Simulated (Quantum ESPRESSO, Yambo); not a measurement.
# A GW chain in Yambo: BiSCl (1T monolayer (Janus)), part 3 of 3

How does a plane-wave GW calculation on BiSCl (1T monolayer (Janus)) run from the first input to the gap?

Quantum ESPRESSO 7.5 and Yambo 5.3.0; PBE and many-body steps on it, plane waves. Known limits of the many-body steps: not at the basis limit.

So far. Step 3 (Bands along the symmetry lines): The gap is 1.271 eV, +0.002 eV from the run before at this level. Step 4 (Empty states on the mesh, 6×6×1 mesh, 268 bands): On this mesh the gap is 1.299 eV. The earlier step found 1.268 eV, so this mesh misses an edge.

## (6) Screening and self-energy, 6×6×1 mesh, 268 bands, screening to 108.8 eV

G0W0 replaces the xc potential by the self-energy, built once from these orbitals. Only a window of levels is corrected, while the sums run over the empty bands that the input names.

This step: G0W0 on PBE with spin-orbit coupling, plane waves, norm-conserving pseudopotentials.

gw3.in

```
HF_and_locXC
gw0
dyson
ppa
em1d
rim_cut
rim_w
RandQpts= 3000000
RandGvec= 100 RL
CUTGeo= "slab z"
RandGvecW= 9 RL
EXXRLvcs= 76 Ry
VXCRLvcs= 304 Ry
Chimod= "HARTREE"
% BndsRnXp
 1 | 268 |
%
NGsBlkXp= 8 Ry
% LongDrXp
 1 | 1 | 0 |
%
% GbndRnge
 1 | 268 |
%
DysSolver= "n"
ExtendOut
PPAPntXp= 27.21138 eV
% QPkrange
 2 | 2 | 33 | 40 |
 1 | 1 | 33 | 40 |
%
```

Command:

```sh
$ OMP_NUM_THREADS=1 mpirun -n 4 yambo -F gw3.in -J gw3 -C gw3 > gw3.log
```

What it wrote:

```text
 Yambo, version 5.3.0

 [02] CORE Variables Setup
 =========================

  [... cell, symmetries and grids as in the set-up ...]

  [02.05] Energies & Occupations
  ==============================

  [X] === General ===
  [X] Electronic Temperature                        :  0.000000  0.000000 [eV K]
  [X] Bosonic    Temperature                        :  0.000000  0.000000 [eV K]
  [X] Finite Temperature mode                       : no
  [X] El. density                                   :  0.16757E+24 [cm-3]
  [X] Fermi Level                                   : -1.968300 [eV]

  [X] === Gaps and Widths ===
  [X] Conduction Band Min                           :  1.299145 [eV]
  [X] Valence Band Max                              :  0.000000 [eV]
  [X] Filled Bands                                  :   36
  [X] Empty Bands                                   :   37  268
  [X] Direct Gap                                    :  1.574943 [eV]
  [X] Direct Gap localized at k                     :  1
  [X] Indirect Gap                                  :  1.299145 [eV]
  [X] Indirect Gap between kpts                     :  2  1
  [X] Last valence band width                       :  0.637515 [eV]
  [X] 1st conduction band width                     :  1.784656 [eV]

 [03] Transferred momenta grid and indexing
 ==========================================

 IBZ Q-points                                      :   7
 BZ  Q-points                                      :   36

 K/Q-points units:
 rlu = crystal or reduced units; cc = cartesian coordinates; iku = interal k-units

 Q [1]          [rlu]:  0.000000  0.000000  0.000000
 Q [2]          [rlu]:  0.93832E-17  0.16667       0.0000
 Q [3]          [rlu]:  0.18766E-16  0.33333       0.0000
 Q [4]          [rlu]: -0.28150E-16 -0.50000       0.0000
 Q [5]          [rlu]:  0.166667  0.166667  0.000000
 Q [6]          [rlu]:  0.166667  0.333333  0.000000
 Q [7]          [rlu]:  0.333333  0.333333  0.000000

 [04] Coloumb potential Random Integration (RIM)
 ===============================================

 Performing RIM of v_slab

  [04.01] RIM initialization
  ==========================

  * Diagonal components only detected *

  8 x (sBL volume)        :  0.038021 [a.u.]
  sBZ random points       :  3000000
  Points outside the sBZ  :  24001124
  RL volume               :  0.171097 [a.u.]
  Integrated volume       :  0.171089 [a.u.]

  [04.02] RIM integrals
  =====================

  Gamma point sphere radius             :  0.036946 [a.u.]
  Points outside the sphere             :  2398760
  [Int_sBZ(q=0) 1/q^2]*(Vol_sBZ)^(-1/3) =:  7.452691
                                 should be <:  7.795600

  Summary of Coulomb integrals for non-metallic bands |Q|[au] RIM/Bare

  Q [1] 0.100000E-4 0.956013 * Q [2] 0.157347 0.981179
  Q [5] 0.272533 1.019390 * Q [3] 0.314695 1.020195
  Q [6] 0.416302 1.016515 * Q [4] 0.472042 1.014282
  Q [7] 0.545067 1.010991
  Non-periodic chartesian directions : none
  Optical renormalization            :  28.34589 [au]
  Polarizability dimension           : length

 [05] Coloumb potential CutOffslab
 =================================

 Cut directionsZ
 Slab Cutoff:Z
 Symmetry test passed : yes

 [06] Dipoles
 ============

  [06.01] Setup: observables and procedures
  =========================================

  [WARNING] [x,Vnl] slows the Dipoles computation. To neglect it rename the ns.kb_pp file

 [07] Dynamic Dielectric Matrix (PPA)
 ====================================

 [WR./gw3//ndb.pp]---------------------------------------------------------------
  Brillouin Zone Q/K grids (IBZ/BZ)                :    7   36    7   36
  RL vectors                                       :  19379 [WF]
  Coulomb cutoff potential                         : slab z
  Electronic Temperature                           :  0.000000 [K]
  Bosonic    Temperature                           :  0.000000 [K]
  PPA    diel. fun.  energies                      : Perdew, Burke & Ernzerhof(X)+Perdew, Burke & Ernzerhof(C)
  wavefunctions                                    : Perdew, Burke & Ernzerhof(X)+Perdew, Burke & Ernzerhof(C)
  Global Gauge                                     : length
  X matrix size                                    :   571
  X band range                                     :    1  268
  X e/h energy range                               : -1.000000 -1.000000 [eV]
  X Time ordering                                  : R
  X Hxc Kernel                                     : HARTREE
  X Drude frequency                                :  0.000000  0.000000
  X poles                                          :  100.0000 [o/o]
  RL vectors in the sum                            :  19379
  [r,Vnl] included                                 : yes
  Field direction                                  :  0.707107E-5  0.707107E-5   0.00000
  BZ energy Double Grid                            : no
  BZ energy DbGd points                            : 0
  BZ Q point size factor                           : -1.000000
  X Optical Averaged directions                    : none

 [08] Local Exchange-Correlation + Non-Local Fock
 ================================================

 [VXC] Plane waves :  129805
 [EXS] Plane waves :  16279

 QP @ state[ 1 ] K range:  1  2
 QP @ state[ 1 ] b range:   33   40

 [xc] Functional : Perdew, Burke & Ernzerhof(X)+Perdew, Burke & Ernzerhof(C)
 [xc] LIBXC used to calculate xc functional
  PP Number of Atomic Species                      :  3
  NLCC RL compoments                               :  129805
  PP Number of Atomic Species                      :  3
  NLCC RL compoments                               :  129805

 [xc] E_xc :  -22.11551 [Ha]
      E_xc :  -44.23101 [Ry]

  Local XC kind (lXC) : Perdew, Burke & Ernzerhof(X)+Perdew, Burke & Ernzerhof(C)
  Non-Local XC kind (nlXC) : Hartree-Fock

  Corrections @ K [1] :  [eV]
 <33|nlXC|33> = -15.66573  0.16787E-17 <33|lXC|33> = -13.07982  0.12446E-17
 <34|nlXC|34> = -15.66573  0.58274E-17 <34|lXC|34> = -13.07982 -0.41258E-17
 <35|nlXC|35> = -14.75037 -0.62371E-17 <35|lXC|35> = -12.40296  0.000000
 <36|nlXC|36> = -14.75037  0.18318E-17 <36|lXC|36> = -12.40296  0.75527E-15
 <37|nlXC|37> = -9.225269 -0.28030E-18 <37|lXC|37> = -12.06405  0.000000
 <38|nlXC|38> = -9.225269 -0.68200E-19 <38|lXC|38> = -12.06405  0.000000
 <39|nlXC|39> = -7.738538 -0.28939E-19 <39|lXC|39> = -11.52632 -0.18882E-15
 <40|nlXC|40> = -7.738538 -0.73823E-18 <40|lXC|40> = -11.52632  0.94408E-16

  Corrections @ K [2] :  [eV]
 <33|nlXC|33> = -16.50876 -0.11749E-16 <33|lXC|33> = -13.42099  0.000000
 <34|nlXC|34> = -16.45583 -0.11188E-17 <34|lXC|34> = -13.38354  0.000000
 <35|nlXC|35> = -15.53432  0.97575E-17 <35|lXC|35> = -13.31524 -0.18882E-15
 <36|nlXC|36> = -15.63497 -0.11665E-17 <36|lXC|36> = -13.28222 -0.94408E-16
 <37|nlXC|37> = -9.518274 -0.26095E-17 <37|lXC|37> = -12.54564  0.18882E-15
 <38|nlXC|38> = -9.330974  0.61573E-18 <38|lXC|38> = -12.45705 -0.18882E-15
 <39|nlXC|39> = -7.650334  0.72476E-18 <39|lXC|39> = -11.54499  0.000000
 <40|nlXC|40> = -7.585626 -0.22631E-17 <40|lXC|40> = -11.45913 -0.94408E-16

 [09] Dyson equation: Newton solver
 ==================================

  [09.01] RIM-W interpolation
  ===========================

  [WARNING] RIM-W works only for 2D semiconductors with slab cutoff
  Found compatible q grid: 2D
  q_min[ 1 ]:  0.16667      0.29923E-11   0.0000     [rlu]
   0.166667  0.083333  0.000000 [iku]
  q_min[ 2 ]:  0.93832E-17  0.16667       0.0000     [rlu]
   0.93832E-17  0.16667       0.0000     [iku]
  G-vectors :   9
  G-vectors loaded:   61
  Number of interpolated frequencies:  2

  Evaluating coefficients q = 0
  Evaluating coefficients q = 0

  [09.02] RIM-W integrals
  =======================

  8 x (sBL volume)        :  0.038021 [a.u.]
  sBZ random points       :  3000000
  Points outside the sBZ  :  24001124
  RL volume               :  0.171097 [a.u.]
  Integrated volume       :  0.171089 [a.u.]

  [09.03] RIM integrals
  =====================

  Comparison between head Wc = W - v averages: < Wc > [au] RIM-W/RIM

   < -Wc [Q = 1] > 0.269441E-1 0.265876E-4 * < -Wc [Q = 2] > 0.005103 0.004946
   < -Wc [Q = 3] > 0.987776E-3 0.970693E-3 * < -Wc [Q = 4] > 0.340525E-3 0.337260E-3
   < -Wc [Q = 5] > 0.001425 0.001395 * < -Wc [Q = 6] > 0.475484E-3 0.470090E-3
   < -Wc [Q = 7] > 0.225143E-3 0.223217E-3

  Comparison between head Wc = W - v averages: < Wc > [au] RIM-W/RIM

   < -Wc [G = 1,G`=0] > 0.269441E-1 0.265876E-4 * < -Wc [G = 2,G`=0] >-0.001610 0.000000
   < -Wc [G = 3,G`=0] >-0.001610 0.000000 * < -Wc [G = 4,G`=0] > 0.222937E-5  0.00000
   < -Wc [G = 5,G`=0] > 0.219940E-5  0.00000 * < -Wc [G = 6,G`=0] > 0.112937E-3  0.00000
   < -Wc [G = 7,G`=0] > 0.112972E-3  0.00000 * < -Wc [G = 8,G`=0] >-0.189765E-4  0.00000
   < -Wc [G = 9,G`=0] >-0.189783E-4  0.00000

 [10] G0W0 (W PPA)
 =================

 [  GW  ] Bands range     :    1  268
 [GW/PPA] G damping       :  0.100000 [eV]

 QP @ state[ 1 ] K range:  1  2
 QP @ state[ 1 ] b range:   33   40

  Sc/G bands                                       :    1  268
  Sc/G damping                                     :  0.100000 ev
  Sc bands terminator                              : no
  Sx RL components                                 :  16279

  QP @ state[ 1 ] K range                          :  1  2
  QP @ state[ 1 ] b range                          :   33   40
  GF energies kind                                 : Perdew, Burke & Ernzerhof(X)+Perdew, Burke & Ernzerhof(C)
  GF WF`s kind                                     : Perdew, Burke & Ernzerhof(X)+Perdew, Burke & Ernzerhof(C)
  Xs energies kind                                 : Perdew, Burke & Ernzerhof(X)+Perdew, Burke & Ernzerhof(C)
  Xs WF`s kind                                     : Perdew, Burke & Ernzerhof(X)+Perdew, Burke & Ernzerhof(C)

 [14] Game Over & Game summary
```

This step gave:

```
G0W0 gap on the points computed              : 2.601 eV
starting gap on the mesh                     : 1.299 eV
k of the valence top                         : 0, 0.1667, 0
k of the conduction bottom                   : 0, 0, 0
least direct G0W0 gap on the computed points : 2.924 eV
Z at the valence top                         : 0.7537
Z at the conduction bottom                   : 0.7814
```

The gap on the mesh goes from 1.30 eV to 2.60 eV, a correction of +1.30 eV. The start differs from the 1.27 eV found before because the two sample other k points.

Limits: finite bands, cutoff and mesh. v1 is the top filled band, c1 the lowest empty one. The levels before and after the correction (eV, zero at the valence-band top of each column):

```csv
,conduction bottom,valence top
Kohn-Sham,1.30,0.00
G0W0,2.60,0.00
```

```csv
,level,energy (eV)
Kohn-Sham,Γ v3,-0.829
Kohn-Sham,Γ v2-v1,-0.276
Kohn-Sham,Γ c1-c2,1.299
Kohn-Sham,Γ c3,3.171
Kohn-Sham,(0 0.167 0) v3,-0.992
Kohn-Sham,(0 0.167 0) v2,-0.010
Kohn-Sham,(0 0.167 0) v1,0.000
Kohn-Sham,(0 0.167 0) c1,1.784
Kohn-Sham,(0 0.167 0) c2,1.977
Kohn-Sham,(0 0.167 0) c3,3.508
G0W0,Γ v3,-0.842
G0W0,Γ v2-v1,-0.323
G0W0,Γ c1-c2,2.601
G0W0,Γ c3,4.553
G0W0,(0 0.167 0) v3,-1.084
G0W0,(0 0.167 0) v2,0.000
G0W0,(0 0.167 0) v1,-0.007
G0W0,(0 0.167 0) c1,3.159
G0W0,(0 0.167 0) c2,3.368
G0W0,(0 0.167 0) c3,4.882
```

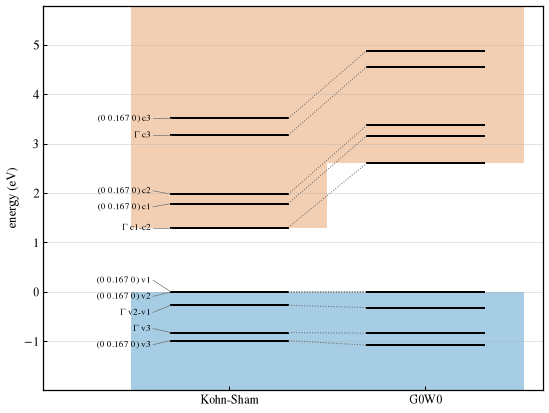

Levels before and after the correction. Shaded: valence and conduction bands.

## (7) Where the time went

Times are wall times on the hardware named with each run, good to a factor of about two.

```csv
step,time,memory (GiB)
ground state,71 s,1.7
bands along the symmetry lines,41 s,1.1
empty states on the mesh,2.6 min,3.3
```

## (8) Summary of results

```yaml
pbe_gap: 1.27 eV, indirect
g0w0_gap_on_the_mesh: 2.60 eV
g0w0_gap_over_the_zone_rigid_shift: 2.57 eV
gw_settings: 6×6×1 mesh, 268 bands, screening to 108.8 eV, Godby-Needs plasmon pole
known_limits: not at the basis limit
```

In words: G0W0 moves the gap on the mesh from 1.30 eV to 2.60 eV (+1.30 eV), with Z of 0.75 and 0.78 at the edges. The mesh misses the band edges by 0.03 eV in all; a rigid shift gives 2.57 eV for the zone. Only 2 of the mesh's irreducible points were corrected, so a valley elsewhere could overtake. The dearest step here is «screening and self-energy». Bands and cutoff are finite, so the gap is not at the basis limit. The miss can reach some tenths of an eV and take either sign; the mesh is an error of its own. In the G0W0 run levels were corrected at 2 k points alone, so a gap called «on the mesh» is the least over those, and an edge elsewhere would be missed.

[Paths, hosts, dates, memory and timing lines, banners, echoed tables and standing remarks are left out of the program output.]

[Logs are printed without paths, hosts, clocks, repeated set-up lines and the standing remarks that a program may print on its own settings, such as how far it seeks lower states.]

[Runs of the session that timed out or met a known fault of the program may be left out.]

[Hosts, paths, dates, database ids (printed as entryN), source tags and the programs' standing remarks are cut or masked in the printed files.]
